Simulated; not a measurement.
# Bands of IrCl₃ monolayer along high-symmetry lines

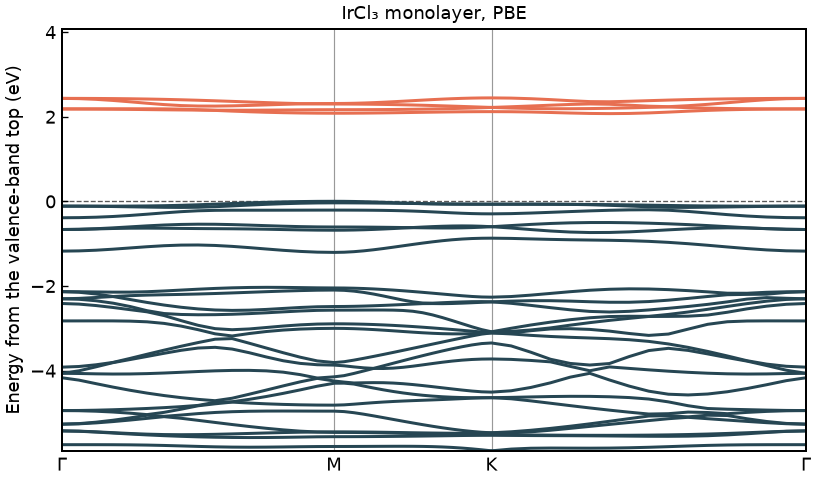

IrCl₃ monolayer, a = 6.065 Å in the plane. The plot shows bands computed with PBE (a plane-wave cutoff of 420 eV and 12 × 12 × 1 k-points). Zero is the top of the valence band.

Along this path the valence-band top lies at M and the conduction-band bottom between K and Γ (about 37 % of the way from K). The gap is 2.07 eV, only 9 meV less than the smallest vertical one. Another minimum, at M, lies only 9 meV higher. The top valence bands (6 of them) reach down to −1.2 eV. A gap of 0.8 eV parts them from the next set. Gaps from PBE tend to fall short of measured ones, often by a third or more. Spin–orbit coupling is left out.

| point | highest filled (eV) | lowest empty (eV) | difference (eV) |
| --- | --- | --- | --- |
| Γ | −0.11 | 2.18 | 2.30 |
| M | 0.00 | 2.08 | 2.08 |
| K | −0.07 | 2.12 | 2.19 |

Measured cost: 66 s on 2 threads of Arm Neoverse V1, shared host (SCF, bands and DOS, PBE-D3(BJ), IrCl3, 8 atoms, k-mesh 12×12×1, cutoff 420 eV).
